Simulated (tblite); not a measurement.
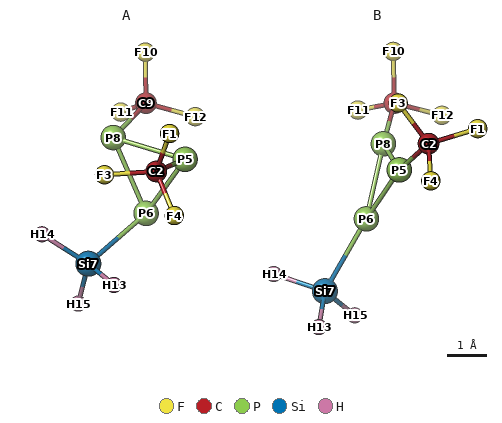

Two geometries of C₂H₃F₆P₃Si, drawn at one scale. One is the start of a relaxation, the other its converged end. A ball-and-stick model, seen from a free direction.

Theory: GFN2-xTB geometry optimisation, gas phase (tblite 0.8.0). 

### Which one is relaxed?

Structure A is the relaxed one. After 144 geometry steps the energy has fallen by 156.9 kcal/mol. The largest move after the best rigid fit is that of F3, 2.43 Å. Largest moves by element: F 2.43 Å, H 1.94 Å, P 1.36 Å, C 1.20 Å, Si 1.10 Å. Near-neighbour distances that change, for instance: P5–P6 2.063 → 2.193 Å, P6–P8 2.071 → 2.177 Å, P6–Si7 2.216 → 2.299 Å, P5–P8 2.104 → 2.166 Å. Among the angles between lasting bonds that change: P5–P8–C9 154.4° → 94.2°, C2–P5–P6 162.7° → 105.7°, Si7–P6–P8 146.7° → 99.5°. The run took 1.6 s on 1 thread of Arm Neoverse V2 (shared host).
